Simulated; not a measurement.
# Run report: AlCo, single-point calculation

System: AlCo (P6₃/mmc, 4 atoms in the cell).
Method: DFT, PBE, PAW with the program's default frozen-core files, scalar-relativistic, no spin polarisation.

It belongs to a series of runs on one base structure; here: volume scaled by 0.72, PAW files, ecut 800.

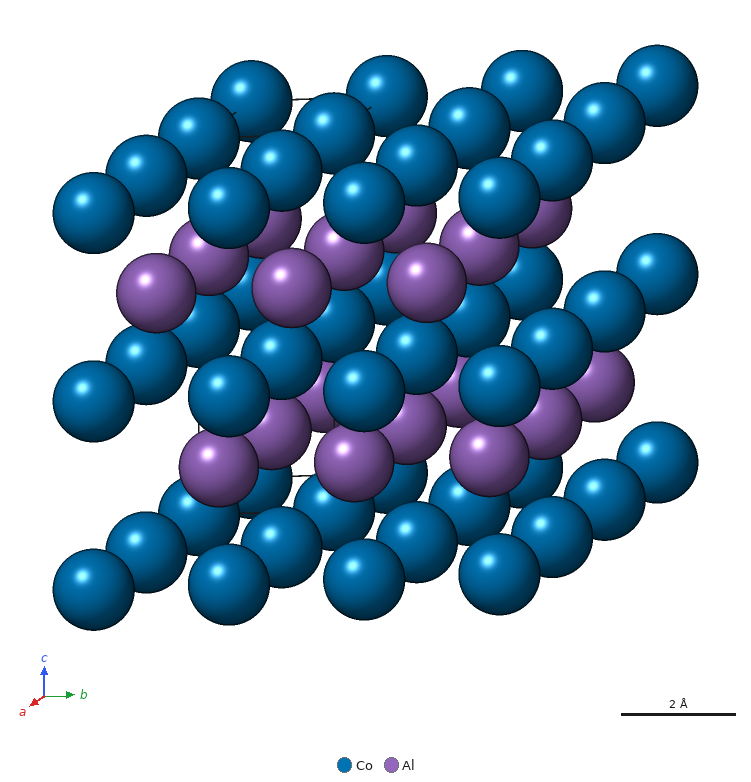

The input geometry (spheres-only view of the cell of the calculation, repeated 3 × 3 × 1, seen slightly off an axis).

Key numbers

| quantity | value |
| --- | --- |
| outcome | converged |
| space group (tolerance 0.01 Å) | P6₃/mmc (194) |
| electrons treated | 40 |
| free energy | −11325.1888 eV |
| Fermi energy | 19.803 eV |
| pressure | 105.99 GPa |
| largest force (length of the vector) | under 0.001 eV/Å |
| hardware | 1 thread of Intel Xeon (Sapphire Rapids), 64 GiB of memory available, shared host |
| wall time | 6.5 s |
| peak memory | 0.46 GiB |

The run has no spin polarisation, so a magnetic state may lie lower. The cell is under a pressure of 106 GPa at this level, so it is not at its equilibrium volume.

Input
```yaml
crystal:
  lattice:
    - [2.4127859875, 0.0, 0.0]
    - [-1.2063929938, 2.0895339591, 0.0]
    - [0.0, 0.0, 6.977714218]
  atoms:
    - { symbol: Co, position: [0.0, 0.0, 0.0] }
    - { symbol: Co, position: [0.0, 0.0, 0.5] }
    - { symbol: Al, position: [0.3333333333, 0.6666666667, 0.25] }
    - { symbol: Al, position: [0.6666666667, 0.3333333333, 0.75] }
kpoints:
  mp_grid: { grid: [10, 10, 6] }
scf:
  occupations: { method: fermi_dirac, width: 0.05 }
hamiltonian:
  xc: pbe
  pseudopotentials: { kind: paw }
output:
  forces: true
  stress: true
  eigenvalues: true
  write_density: true
  write_potential: true
  elf: true
  volumetric_format: npy
basis:
  ecutwfc: 800
```

Launch command:
```bash
dft run input.yaml --threads 1 --pin off --max-ram 3072MiB --backend cpu --events-out ev --progress --plain --runs-dir out
```

Output
```
Engine: dft, x86_64-unknown-linux-gnu
Pseudopotentials: kind: paw
Pseudopotential: Co, paw, valence charge 17, recommended cutoff 420 eV (normal), Co.paw
Pseudopotential: Al, paw, valence charge 3, recommended cutoff 420 eV (normal), Al.paw
Functional definition: PBE
  parameter kappa = 0.804
  parameter beta = 0.06672455060314922
  exchange = pbe_x(kappa = kappa, mu = beta*pi^2/3)
  correlation = pbe_c(beta = beta)
Crystal: 4 atoms, lattice volume = 35.179 Å³
Basis set: ecut = 800 eV, 1809 PW (Γ), exchange–correlation on 48×48×144 points (8 copies of the dense FFT grid, shifted against one another)
Bands: 24, of which v1, the nominal top of the filled ones, is band 20 counted from 1 (19 counted from 0)
Symmetry: 24 space group operations
Space group: P63/mmc (ITA 194), of the structure as read, at distance tolerance 3.3e-5 Å
k-points: 56 of 600
Non-local potential: Co, projectors of the file, l = 0: 3, l = 1: 2, l = 2: 3, l = 3: 1
Non-local potential: Al, projectors of the file, l = 0: 2, l = 1: 2, l = 2: 1
PAW form: soft (Blöchl's): semilocal exchange-correlation on the pseudo side does not see the compensation charge
PAW one-centre angular grid: Co, 590 points (default); XC on 64 Gauss nodes
PAW one-centre angular grid: Al, 110 points (default); XC on 64 Gauss nodes
Initial density: superposition of atomic densities (neutral atoms: chi_scale 0, normalization atom), corrected by the library's trained network
Initial wavefunctions: pseudopotential atomic-orbital guess
Functional: x = pbe(κ = 0.804, μ = 0.2195149727645171), c = pbe(β = 0.06672455060314922)
SCF iter   1: F=—  HF=-11325.197872 eV  |F-HF|=—  |Δ(HF+E_count)|=         —  Δρ=1.39e-2  dr2=1.60e-2  ethr=1.77e-3  ⟨swp⟩=6.6  Hψ=6482  notcnv=0
preconditioner: auto → none  [metal: Δε(μ)=0.014 eV  Ē_g=6.958 eV  σ=0.050 eV  W_gap=0.07  n_scr=6 (ndim 8)  ℏωp=30.7 eV  f_vac=0.000  D(μ)=3.07/eV (n_scr^D=38)  sad-step TF]
SCF iter   2: F=—  HF=-11325.190168 eV  |F-HF|=—  |Δ(HF+E_count)|=   7.70e-3  Δρ=5.47e-3  dr2=3.93e-3  ethr=4.01e-5  ⟨swp⟩=2.0  Hψ=2010  notcnv=0
SCF iter   3: F=—  HF=-11325.188830 eV  |F-HF|=—  |Δ(HF+E_count)|=   1.34e-3  Δρ=6.88e-4  dr2=6.38e-5  ethr=9.83e-6  ⟨swp⟩=2.5  Hψ=2226  notcnv=0
SCF iter   4: F=—  HF=-11325.188807 eV  |F-HF|=—  |Δ(HF+E_count)|=   2.32e-5  Δρ=3.08e-4  dr2=1.73e-5  ethr=1.59e-7  ⟨swp⟩=2.3  Hψ=2262  notcnv=0
SCF iter   5: F=—  HF=-11325.188804 eV  |F-HF|=—  |Δ(HF+E_count)|=   3.05e-6  Δρ=5.36e-5  dr2=2.30e-7  ethr=4.32e-8  ⟨swp⟩=2.0  Hψ=1903  notcnv=0
SCF iter   6: F=-11325.188804 eV  HF=-11325.188804 eV  |F-HF|=7.69e-9  |Δ(HF+E_count)|=   2.48e-7  Δρ=6.80e-6  dr2=9.03e-9  ethr=2.50e-10  ⟨swp⟩=8.9  Hψ=9344  notcnv=0
SCF 1 converged in 6 iterations: F = -11325.188804 eV  dr2 = 9.03e-9
  greatest PAW one-centre occupation: 1.001 electrons in one spin orbital (limit 2), on the Co atom at site 1 (counted from 0), in its partial waves of l = 1
```

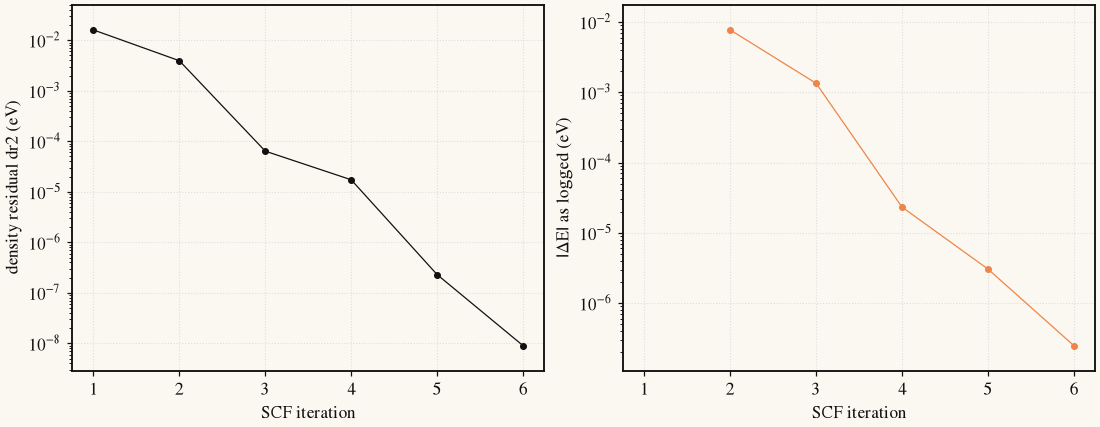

Convergence of the self-consistent field: density residual dr2 and size of the energy change against the SCF iteration. The residual falls at every step.

```
SCF converged after 6 iterations
Free energy (F): -11325.188804 eV
Harris-Foulkes:  -11325.188804 eV  (|F-HF|=7.69e-9)
Internal energy: -11325.162141 eV  (E = F + TS)
E sigma→0 (E₀):  -11325.175473 eV
Entropy (-TS):   -0.026663 eV (-6.666 meV/atom)
Fermi energy:    19.802879 eV
--- Per-component energies (eV) ---
  E_band       = -379.164415
  E_kinetic    = 998.638998
  E_local      = -7054.800646  (includes V_loc(G=0)·N_el)
  E_nonlocal   = 939.764717
  E_hartree    = 3115.270516
  E_xc         = -412.878608
  E_vxc        = -488.583221  (∫ρ·V_xc dr)
  E_paw        = -3976.863950  (= ΣΔE_a)
  E_vpaw       = -1004.716211  (= ΣTr[D̂ρ^β])
  E_aug_tail   = -0.000003  (compensation charges beyond the density's cutoff)
  E_ewald      = -4934.293163
  E_smearing   = -0.026663  (= −TS)
  E_closure    = 0.000000  (closes the sum)
  Σ components = -11325.188804   (vs F -11325.188804, Δ=0.00e0)
--- Forces (eV/Å), atoms counted from 1 ---
  atom   1  Co    -0.00000000     0.00000000     0.00000000
  atom   2  Co     0.00000000     0.00000000     0.00000000
  atom   3  Al    -0.00000000    -0.00000000     0.00000000
  atom   4  Al     0.00000000     0.00000000     0.00000000
  max |Σ_I F_I| component: 2.31e-18 eV/Å
--- Stress (GPa, compression-positive) ---
      105.910430       0.000000       0.000000
       -0.000000     105.910430       0.000000
        0.000000       0.000000     106.163841
  P = ⅓ Tr σ = 105.9949 GPa (1059.949 kbar)
--- Band table (eV; the first three rows and the last of 56) ---
  k-point 0: bands = ["-75.3024", "-75.3019", "-38.5656", "-38.5582", "-38.4825", "-38.4825", "-38.4825", "-38.4825", "6.6074", "8.8904", "10.8899", "14.7324", "16.9177", "17.6339", "17.6339", "17.6359", "17.6359", "17.8310", "18.8665", "18.8665", "19.0003", "19.0003", "24.4800", "30.5402"]
  k-point 1: bands = ["-75.3024", "-75.3020", "-38.5651", "-38.5587", "-38.4825", "-38.4825", "-38.4825", "-38.4825", "6.6961", "8.5492", "11.3335", "14.5598", "16.9294", "17.6341", "17.6341", "17.6358", "17.6358", "17.6554", "18.8752", "18.8752", "18.9911", "18.9911", "24.9087", "30.0490"]
  k-point 2: bands = ["-75.3023", "-75.3020", "-38.5638", "-38.5601", "-38.4825", "-38.4825", "-38.4825", "-38.4825", "6.9588", "7.9417", "12.2294", "14.0296", "16.9758", "17.3286", "17.6345", "17.6345", "17.6355", "17.6355", "18.8992", "18.8992", "18.9661", "18.9661", "25.9960", "28.8586"]
  k-point 55: bands = ["-75.2384", "-75.2384", "-38.7667", "-38.7667", "-38.6977", "-38.6977", "-38.5019", "-38.5019", "14.3779", "14.3779", "15.6709", "15.6709", "15.8779", "15.8779", "16.4478", "16.4478", "16.6919", "16.6919", "20.6607", "20.6607", "21.3678", "21.3678", "23.4634", "23.4634"]
```

File rho_z.tsv
```
# z_ang	rho[e/angstrom^3]
# format = dft-planar-average/11
# lattice	2.412785988	0.000000000	0.000000000
# lattice	-1.206392994	2.089533959	0.000000000
# lattice	0.000000000	0.000000000	6.977714218
# sites	4
# site	27	0.000000000	0.000000000	0.000000000
# site	27	0.000000000	0.000000000	3.488857109
# site	13	-0.000000000	1.393022639	1.744428555
# site	13	1.206392994	0.696511320	5.233285664
0.000000	4.492496e0
0.096913	4.191369e0
0.193825	3.431627e0
0.290738	2.527934e0
0.387651	1.746043e0
0.484563	1.190562e0
0.581476	8.409417e-1
0.678389	6.342056e-1
0.775302	5.147551e-1
0.872214	4.458218e-1
0.969127	4.035179e-1
1.066040	3.721249e-1
1.162952	3.451949e-1
1.259865	3.212629e-1
1.356778	3.006783e-1
1.453690	2.843943e-1
1.550603	2.727241e-1
1.647516	2.657522e-1
1.744429	2.633940e-1
1.841341	2.657522e-1
1.938254	2.727241e-1
2.035167	2.843943e-1
2.132079	3.006783e-1
2.228992	3.212629e-1
2.325905	3.451949e-1
2.422817	3.721249e-1
2.519730	4.035179e-1
2.616643	4.458218e-1
2.713556	5.147551e-1
2.810468	6.342056e-1
2.907381	8.409417e-1
3.004294	1.190562e0
3.101206	1.746043e0
3.198119	2.527934e0
3.295032	3.431627e0
3.391944	4.191369e0
3.488857	4.492496e0
3.585770	4.191369e0
3.682683	3.431627e0
3.779595	2.527934e0
3.876508	1.746043e0
3.973421	1.190562e0
4.070333	8.409417e-1
4.167246	6.342056e-1
4.264159	5.147551e-1
4.361071	4.458218e-1
4.457984	4.035179e-1
4.554897	3.721249e-1
4.651809	3.451949e-1
4.748722	3.212629e-1
4.845635	3.006783e-1
4.942548	2.843943e-1
5.039460	2.727241e-1
5.136373	2.657522e-1
5.233286	2.633940e-1
5.330198	2.657522e-1
5.427111	2.727241e-1
5.524024	2.843943e-1
5.620936	3.006783e-1
5.717849	3.212629e-1
5.814762	3.451949e-1
5.911675	3.721249e-1
6.008587	4.035179e-1
6.105500	4.458218e-1
6.202413	5.147551e-1
6.299325	6.342056e-1
6.396238	8.409417e-1
6.493151	1.190562e0
6.590063	1.746043e0
6.686976	2.527934e0
6.783889	3.431627e0
6.880802	4.191369e0
```

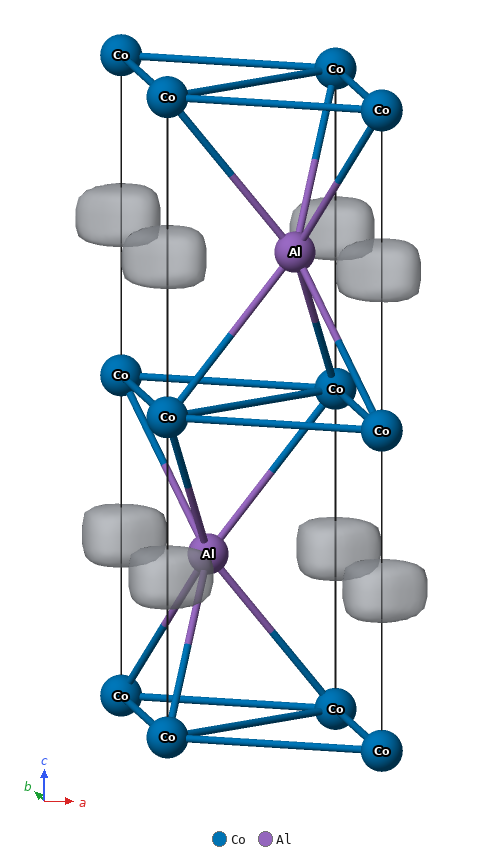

Isosurface of the ELF at 0.65 (grey), seen slightly off an axis. Only the valence region is drawn (cores and ρ < 0.01 e/Å³ removed). Sticks mark near contacts. The outline is the cell set on symmetry axes. Values along the shortest contacts: Al–Co (2.23 Å): the ELF is about 0.35 at the midpoint (metallic bonding. Co–Co (2.41 Å): the ELF is about 0.30 at the midpoint; no shared electron pair. In a PAW calculation such maps are meaningful between the atoms, not at the nuclei.

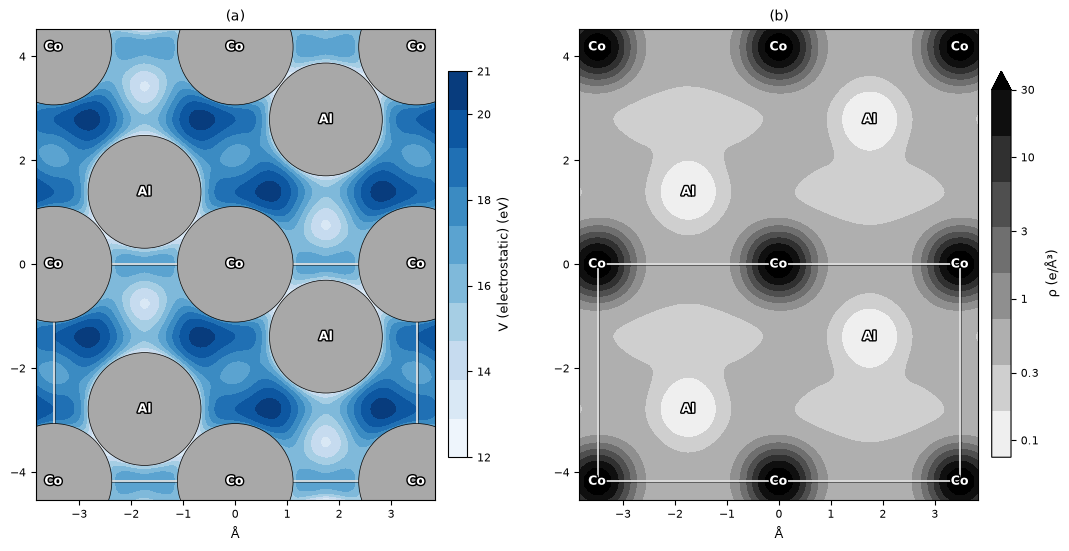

(a) electrostatic potential energy of an electron; (b) valence pseudo-density on the (110) plane of the conventional cell. Grey discs, where drawn, cover atomic cores. The section cuts through Co and Al sites. Al–Co (2.23 Å): ρ at the midpoint is about 0.49 e/Å³. Away from the nuclei the density in this plane falls to 0.27 e/Å³ at its lowest. Outside the cores the potential energy rises away from the atoms and is highest about 1.5 Å from the nearest atoms; outside the discs it spans about 8 eV, and its zero is arbitrary.
